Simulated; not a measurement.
# Simulated STM of Fe(100)-(3x1)-N, hollow site, part 3 of 4

Aim: Tersoff-Hamann images and vacuum spectra of Fe(100)-(3x1)-N, hollow site.

Plane-wave DFT, PBE-D3(BJ), built-in PAW (the session's first sound run).

So far, work function, upper face (eV): step 2 (relaxation) 4.08.

**3. Images and spectra (continued)**

Level of this step: plane-wave DFT, PBE-D3(BJ), built-in PAW; Tersoff-Hamann images.

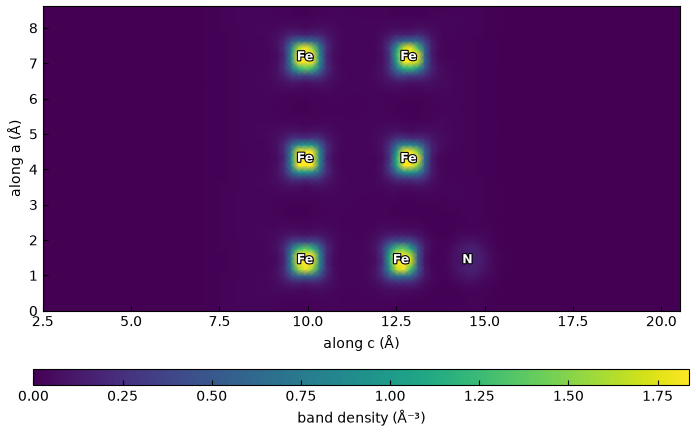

Band density in the ca plane at fractional y = 0.500, with atoms of Fe and N within 0.2 Å of it. The far vacuum is left out of the map.

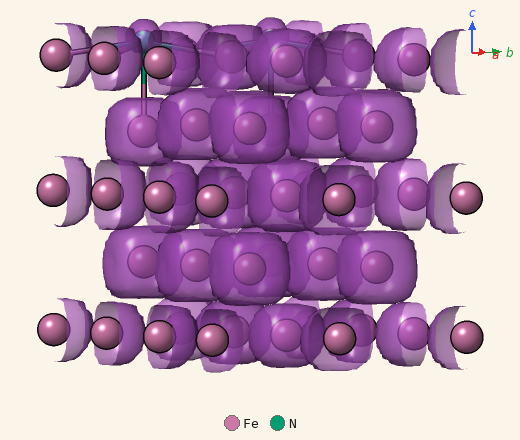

Surface of band density = 0.11 Å⁻³, which holds about 70 % of the integral of its size. 1×2×1 cells are drawn.

By hand: a state at energy E under a flat barrier decays with κ = 0.512 √(barrier in eV) Å⁻¹. For the window at +0.3 V the mean barrier is 4.07 − (+0.15) = 3.92 eV, so κ = 1.01 Å⁻¹ for states at the zone centre; the fit gives 1.07 Å⁻¹. It is larger, as for states with momentum along the surface, which decay faster.

Over the biases and setpoints the corrugation runs from 0.12 to 0.63 Å.

**4. Another functional: hamiltonian.xc = "lda"**

This step: plane-wave DFT, LDA, built-in PAW; Tersoff-Hamann images, but for the change named below.

The geometry is kept and the functional is LDA; other changes against the main runs: but for the change named below files and no dispersion term, which doesn't act on the electrons.

Contents of input.yaml:

```yaml
crystal:
  lattice:
    - [8.61, 0.0, 0.0]
    - [0.0, 2.87, 0.0]
    - [0.0, 0.0, 23.24]
  atoms:
    - { symbol: Fe, position: [1.7e-09, 0.0, 0.3657487091], spin: 2.5 }
    - { symbol: Fe, position: [0.3333333317, 0.0, 0.3657487091], spin: 2.5 }
    - { symbol: Fe, position: [0.6666666667, 0.0, 0.3657487091], spin: 2.5 }
    - { symbol: Fe, position: [0.1666666667, 0.5, 0.4274956971], spin: 2.5 }
    - { symbol: Fe, position: [0.5000000017, 0.5, 0.4274956971], spin: 2.5 }
    - { symbol: Fe, position: [0.8333333317, 0.5, 0.4274956971], spin: 2.5 }
    - { symbol: Fe, position: [-0.0040853075, 0.0, 0.4905012781], spin: 2.5 }
    - { symbol: Fe, position: [0.3374186408, 0.0, 0.4905012781], spin: 2.5 }
    - { symbol: Fe, position: [0.6666666667, 0.0, 0.4908933112], spin: 2.5 }
    - { symbol: Fe, position: [0.1666666667, 0.5, 0.5443807609], spin: 2.5 }
    - { symbol: Fe, position: [0.4989654716, 0.5, 0.553394527], spin: 2.5 }
    - { symbol: Fe, position: [0.8343678618, 0.5, 0.553394527], spin: 2.5 }
    - { symbol: Fe, position: [0.015490984, 0.0, 0.612013303], spin: 2.5 }
    - { symbol: Fe, position: [0.3178423494, 0.0, 0.612013303], spin: 2.5 }
    - { symbol: Fe, position: [0.6666666667, 0.0, 0.6115390385], spin: 2.5 }
    - { symbol: "N", position: [0.1666666667, 0.5, 0.6248981204] }
magnetization:
  spin_polarized: true
kpoints:
  mp_grid: { grid: [8, 20, 1] }
hamiltonian:
  xc: lda
scf:
  occupations: { method: fermi_dirac, width: 0.05 }
  convergence: { dr2_threshold: 1.0e-09 }
  n_extra_bands: 31
efield:
  axis: 3
  dipole_correction: true
  ramp_position: 0.97
  ramp_width: 0.06
output:
  band_densities: [{ e_range: [-1.0, 0] }, { e_range: [0, 1.0] }]
  write_potential: true
  write_density: true
  volumetric_format: npy
```

Started as:

```console
> dft run input.yaml --threads 8 --pin off --max-ram 12288MiB --backend cpu --events-out ev --progress --plain --runs-dir out
```

Numbers of over 12 decimals in the logs are rounded to 6 here.

The log of the run:

```text
[...]
Crystal: 16 atoms, lattice volume = 574.277 Å³
Basis set: ecut = 420 eV, 11221 PW (Γ)
Bands: 154, of which v1, the nominal top of the filled ones, is band 123 counted from 1 (122 counted from 0)
Symmetry: 4 space group operations
k-points: 55 of 160
[...]
Starting moments: Σ|m| = 37.5 μB on 15 of 16 sites
[...]
SCF iter   1: F=—  HF=-66663.941449 eV  |F-HF|=—  |Δ(HF+E_count)|=         —  Δρ=5.61e-2 (↑3.85e-2 ↓5.61e-2)  dr2=4.38e1  dr2_m=7.71e0  M=37.415 μB ∫|m|=37.676 μB  β_m=1.00  ethr=3.10e-3  p=-0.000 e·Å  D=-3.69e-6 V/Å  ΔV_dip=0.00 eV  dr2_dipole=5.82e-1  V_vac-E_F(+/−)=7.48/7.48 eV  ⟨swp⟩=8.2  Hψ=84403  notcnv=0  defer=28
[...]
SCF iter  19: F=-66663.259409 eV  HF=-66663.259409 eV  |F-HF|=3.49e-10  |Δ(HF+E_count)|=   4.90e-8  Δρ=3.06e-8 (↑2.40e-8 ↓3.06e-8)  dr2=1.96e-11  dr2_m=1.35e-12  M=37.611 μB ∫|m|=38.656 μB  ethr=1.00e-12  p=-0.028 e·Å  D=-8.74e-3 V/Å  ΔV_dip=0.20 eV  dr2_dipole=1.93e-17  V_vac-E_F(+/−)=4.46/4.26 eV  ⟨swp⟩=2.2  Hψ=41346  notcnv=0
SCF 1 converged in 19 iterations: F = -66663.259409 eV  dr2 = 1.96e-11
[...]
SCF converged after 19 iterations
Magnetization: 37.6109 μB (141.3055 up, 103.6945 down)
Absolute magnetization: 38.6569 μB (∫|ρ↑−ρ↓|, with the PAW one-centre terms)
[...]
Per-site moments (μB) at R_I (Å): [(2.921836, 1.025266), (2.921836, 1.025266), (2.901375, 1.025266), (2.387505, 1.025266), (2.365209, 1.024028), (2.365209, 1.024028), (2.363251, 0.992450), (2.363251, 0.992450), (2.519287, 1.031574), (1.586545, 0.771880), (2.364156, 1.007889), (2.364156, 1.007889), (2.102898, 0.808659), (2.102898, 0.808659), (2.886894, 1.007889), (-0.072133, 0.771880)]
Free energy (F): -66663.259409 eV
[...]
Internal energy: -66663.111043 eV  (E = F + TS)
E sigma→0 (E₀):  -66663.185226 eV
Entropy (-TS):   -0.148367 eV (-9.273 meV/atom)
Fermi energy:    2.648716 eV
Dipole field:    D = -0.008745 V/Å  (p = -0.027753 e·Å, saw-weighted, corrected)
Work function:   Φ+ = 4.4594 eV   Φ− = 4.2561 eV
[...]
--- Band table (eV; the first three rows and the last of 110) ---
  k-point 0 ↑: bands = [... 119 lower, 1.2263, 1.2814, 1.2873, 1.3315, 1.3426, 1.3439, 1.3751, 1.4162, ... 27 higher]
  k-point 1 ↑: bands = [... 119 lower, 1.2682, 1.2746, 1.2942, 1.3237, 1.3817, 1.3823, 1.4110, 1.4158, ... 27 higher]
  k-point 2 ↑: bands = [... 119 lower, 1.2836, 1.2929, 1.3318, 1.3408, 1.3756, 1.4058, 1.4151, 1.4264, ... 27 higher]
  k-point 54 ↓: bands = [... 119 lower, 3.8748, 3.8925, 3.9264, 3.9362, 4.0932, 4.1020, 4.1880, 4.2095, ... 27 higher]
--- Band densities, each state counted as filled ---
  window                                       electrons  max residual (eV)  cut levels
  e_range: [-1, 0]                 13.393750 + 11.081250             6.1e-6           0
  e_range: [0, 1]                   3.687500 + 14.262500             5.7e-6           0
```

Elapsed: 13 min, on 8 threads of Arm Neoverse V2, shared host; peak memory 10 GiB; 1.6 h of CPU time.

Numbers from this step:

| Quantity | Value |
| --- | --- |
| energy at zero smearing | -66663.1852 eV |
| total moment | 37.61 μB |
| work function, upper face | 4.459 eV |
| work function, lower face | 4.256 eV |
| dipole along the normal | -0.02775 e·Å |
| decay constant at -1 V | 1.165 Å⁻¹ |
| decay constant at +1 V | 1.073 Å⁻¹ |
| step between the vacuum levels | 0.2032 eV |

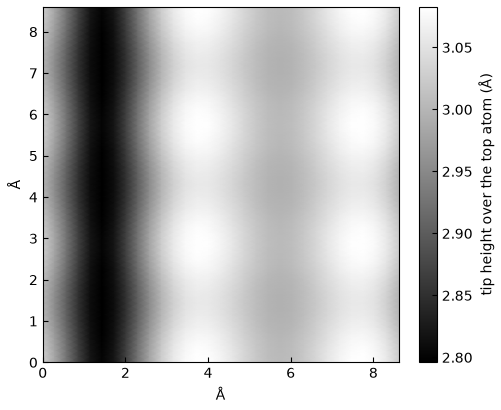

Tip height over the top atom over a1 and a2. Constant current at the density 1.053e-04 e/Å^3, sample bias -1 V. The cell is repeated, with its origin at the lower left corner.

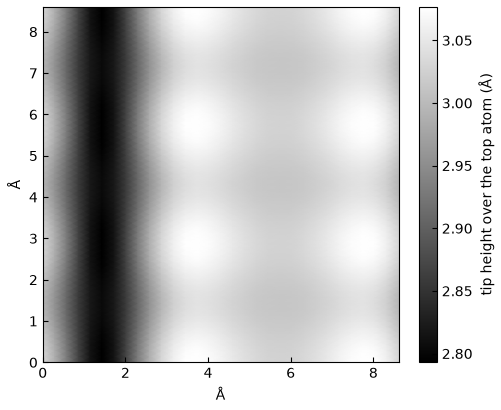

Tip height over the top atom over a1 and a2. Constant current at the density 1.027e-04 e/Å^3, sample bias -1 V, tip polarisation 0.4 along the up spin. The cell is repeated, with its origin at the lower left corner.

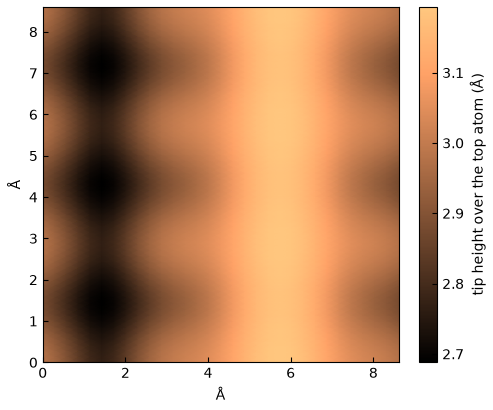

Tip height over the top atom over a1 and a2. Constant current at the density 3.506e-04 e/Å^3, sample bias +1 V. The cell is repeated, with its origin at the lower left corner.

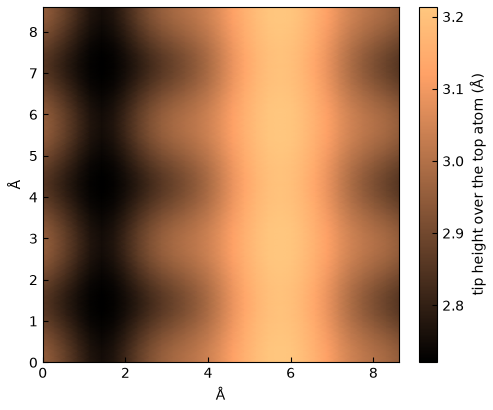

Tip height over the top atom over a1 and a2. Constant current at the density 2.949e-04 e/Å^3, sample bias +1 V, tip polarisation 0.4 along the up spin. The cell is repeated, with its origin at the lower left corner.

Site moment by atom:

```
atom  site moment (μB)
 Fe1              2.92
 Fe2              2.92
 Fe3              2.90
 Fe4              2.39
 Fe5              2.37
 Fe6              2.37
 Fe7              2.36
 Fe8              2.36
 Fe9              2.52
Fe10              1.59
Fe11              2.36
Fe12              2.36
Fe13              2.10
Fe14              2.10
Fe15              2.89
 N16             -0.07
```

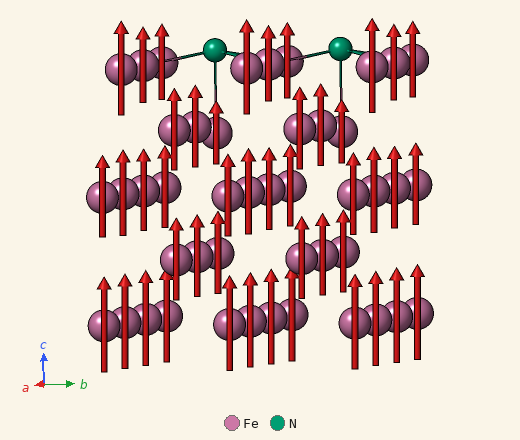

Site moment as arrows, the longest 2.92 μB. Up and down stand for the sign. Arrows give size and sign along the axis of quantisation, drawn up and down the page. 1×2×1 cells are drawn. Some periodic images of atoms are drawn too.

The work function comes to 4.46 eV, +0.39 eV from the first level.

**5. Another functional: hamiltonian.xc = "r2scan"**

This step: plane-wave DFT, r2SCAN, built-in PAW; Tersoff-Hamann images, but for the change named below.

The geometry is kept and the functional is r2SCAN; other changes against the main runs: but for the change named below files, cutoff 420 → 500 and no dispersion term, which doesn't act on the electrons.

input.yaml: that of step 4 with these lines changed.

```diff
@@ -27,3 +27,3 @@
 hamiltonian:
-  xc: lda
+  xc: r2scan
 scf:
```

The log of the run:

```text
[...]
Crystal: 16 atoms, lattice volume = 574.277 Å³
Basis set: ecut = 500 eV, 14605 PW (Γ), exchange–correlation on 256×96×720 points (64 copies of the dense FFT grid, shifted against one another)
Bands: 154, of which v1, the nominal top of the filled ones, is band 123 counted from 1 (122 counted from 0)
Symmetry: 4 space group operations
k-points: 55 of 160
[...]
Starting moments: Σ|m| = 37.5 μB on 15 of 16 sites
[...]
SCF iter   1: F=—  HF=-67659.286731 eV  |F-HF|=—  |Δ(HF+E_count)|=         —  Δρ=5.66e-2 (↑2.95e-2 ↓5.66e-2)  dr2=3.77e1  dr2_τ=3.04e-1  dr2_m=7.72e0  M=40.618 μB ∫|m|=41.315 μB  β_m=1.00  ethr=3.10e-3  p=-0.000 e·Å  D=-1.59e-7 V/Å  ΔV_dip=0.00 eV  dr2_dipole=5.02e-1  V_vac-E_F(+/−)=7.45/7.45 eV  ⟨swp⟩=8.2  Hψ=85479  notcnv=0  defer=43
[...]
SCF iter  27: F=-67666.888023 eV  HF=-67666.888023 eV  |F-HF|=7.71e-10  |Δ(HF+E_count)|=  2.91e-11  Δρ=2.19e-7 (↑4.49e-8 ↓2.19e-7)  dr2=9.86e-10  dr2_τ=2.49e-12  dr2_m=4.80e-11  M=42.219 μB ∫|m|=46.205 μB  ethr=1.00e-12  p=-0.039 e·Å  D=-1.24e-2 V/Å  ΔV_dip=0.29 eV  dr2_dipole=7.96e-13  V_vac-E_F(+/−)=3.95/3.66 eV  ⟨swp⟩=3.2  Hψ=40729  notcnv=0
SCF 1 converged in 27 iterations: F = -67666.888023 eV  dr2 = 9.86e-10
[...]
WARN: The input density's exchange-correlation potential varies sharply where the density is thin. Do not read a vacuum level from v_tot or v_xc, or from such a field of the output density. On a cell that repeats whose density bears no net charge and no dipole along the vacuum's axis use v_es (v_loc + v_h of the components); under efield.dipole_correction with no amplitude use v_es + v_field, which holds any external [...]
this state was not tested for a lower state beside it, because the mixer in use, unlike msr1, does not test its closes by its own steps (another_mixer; see scf.mixing.algorithm and scf.lower_state_search)
[...]
SCF converged after 27 iterations
an eigenvalue changed by more than its tolerance at an iteration that met the thresholds in force, so the SCF went on 2 times, its first undamped step at iteration 24: the last check found none over its tolerance
Magnetization: 42.2195 μB (143.6097 up, 101.3903 down)
Absolute magnetization: 46.2130 μB (∫|ρ↑−ρ↓|, with the PAW one-centre terms)
[...]
Per-site moments (μB) at R_I (Å): [(3.228331, 1.025266), (3.228331, 1.025266), (3.223081, 1.025266), (2.792406, 1.025266), (2.759016, 1.024028), (2.759016, 1.024028), (2.817280, 0.992450), (2.817280, 0.992450), (2.867095, 1.031574), (2.211095, 0.771880), (2.738018, 1.007889), (2.738018, 1.007889), (2.696906, 0.808659), (2.696906, 0.808659), (3.188974, 1.007889), (-0.018471, 0.771880)]
Free energy (F): -67666.888023 eV
[...]
Internal energy: -67666.805670 eV  (E = F + TS)
E sigma→0 (E₀):  -67666.846846 eV
Entropy (-TS):   -0.082353 eV (-5.147 meV/atom)
Fermi energy:    3.189566 eV
Dipole field:    D = -0.012371 V/Å  (p = -0.039260 e·Å, saw-weighted, corrected)
Work function:   Φ+ = 3.9517 eV   Φ− = 3.6642 eV
[...]
--- Band table (eV; the first three rows and the last of 110) ---
  k-point 0 ↑: bands = [... 119 lower, 0.8331, 0.8346, 0.8755, 0.8865, 0.8993, 0.9137, 0.9909, 1.0264, ... 27 higher]
  k-point 1 ↑: bands = [... 119 lower, 0.8303, 0.8476, 0.8611, 0.8940, 0.8956, 0.9798, 0.9940, 1.0112, ... 27 higher]
  k-point 2 ↑: bands = [... 119 lower, 0.8209, 0.8755, 0.8937, 0.8956, 0.9168, 0.9770, 1.0224, 1.0236, ... 27 higher]
  k-point 54 ↓: bands = [... 119 lower, 4.9962, 5.1519, 5.1754, 5.2802, 5.2917, 5.3118, 5.3513, 5.4123, ... 27 higher]
--- Band densities, each state counted as filled ---
  window                                       electrons  max residual (eV)  cut levels
  e_range: [-1, 0]                   3.456250 + 9.718750             7.8e-6           0
  e_range: [0, 1]                   2.700000 + 10.318750             9.1e-6           0
```

Run time: 28 min. Hardware: 8 threads; peak memory 11 GiB; 3.6 h of CPU time.

Numbers from this step:

- energy at zero smearing: -67666.8468 eV
- total moment: 42.22 μB
- work function, upper face: 3.952 eV
- work function, lower face: 3.664 eV
- dipole along the normal: -0.03926 e·Å
- decay constant at -1 V: 1.133 Å⁻¹
- decay constant at +1 V: 1.011 Å⁻¹
- step between the vacuum levels: 0.2875 eV

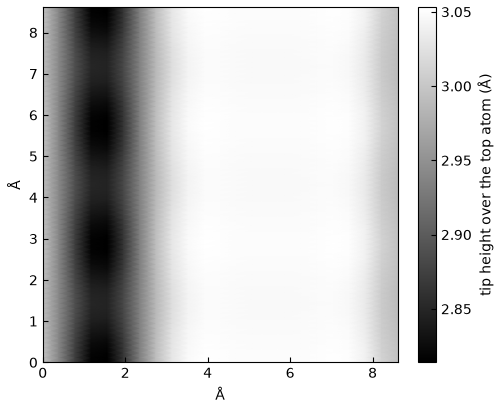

Tip height over the top atom over a1 and a2. Constant current at the density 9.785e-05 e/Å^3, sample bias -1 V. The cell is repeated, with its origin at the lower left corner.

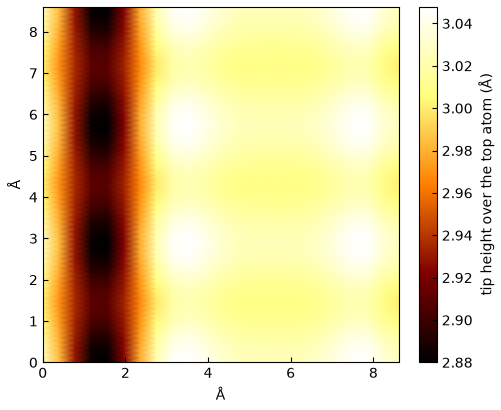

Tip height over the top atom over a1 and a2. Constant current at the density 1.043e-04 e/Å^3, sample bias -1 V, tip polarisation 0.4 along the up spin. The cell is repeated, with its origin at the lower left corner.

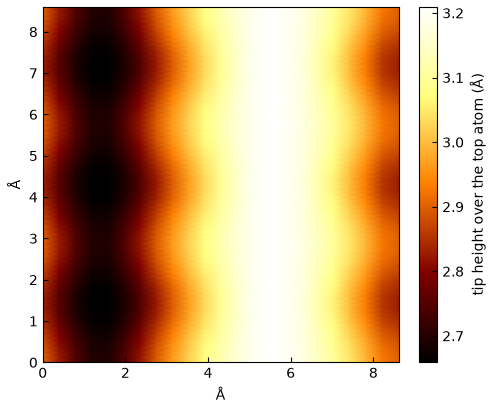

Tip height over the top atom over a1 and a2. Constant current at the density 3.276e-04 e/Å^3, sample bias +1 V. The cell is repeated, with its origin at the lower left corner.

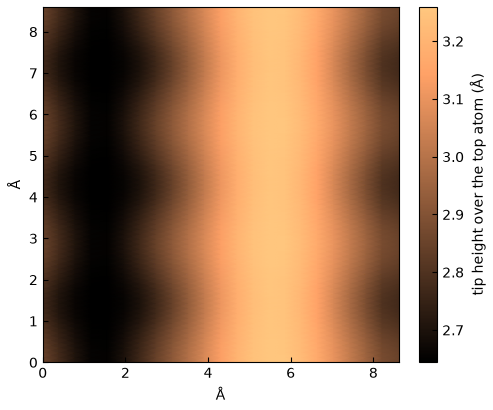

Tip height over the top atom over a1 and a2. Constant current at the density 3.128e-04 e/Å^3, sample bias +1 V, tip polarisation 0.4 along the up spin. The cell is repeated, with its origin at the lower left corner.

Site moment by atom:

```
atom  site moment (μB)
 Fe1              3.23
 Fe2              3.23
 Fe3              3.22
 Fe4              2.79
 Fe5              2.76
 Fe6              2.76
 Fe7              2.82
 Fe8              2.82
 Fe9              2.87
Fe10              2.21
Fe11              2.74
Fe12              2.74
Fe13              2.70
Fe14              2.70
Fe15              3.19
 N16             -0.02
```

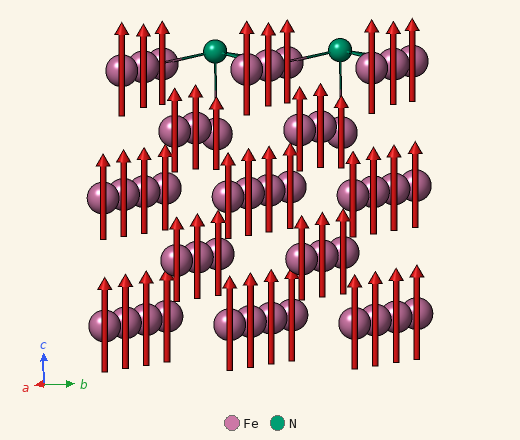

Site moment as arrows, the longest 3.23 μB. Up and down stand for the sign. Arrows give size and sign along the axis of quantisation, drawn up and down the page. 1×2×1 cells are drawn. Some periodic images of atoms are drawn too.

The work function comes to 3.95 eV, -0.12 eV from the first level.

(Continued in part 4 of 4.)

[Logs are printed without paths, hosts, clocks, repeated set-up lines and the standing remarks that a program may print on its own settings, such as how far it seeks lower states.]

[Hosts, paths, dates, database ids (printed as entryN), source tags and the programs' standing remarks are cut or masked in the printed files.]
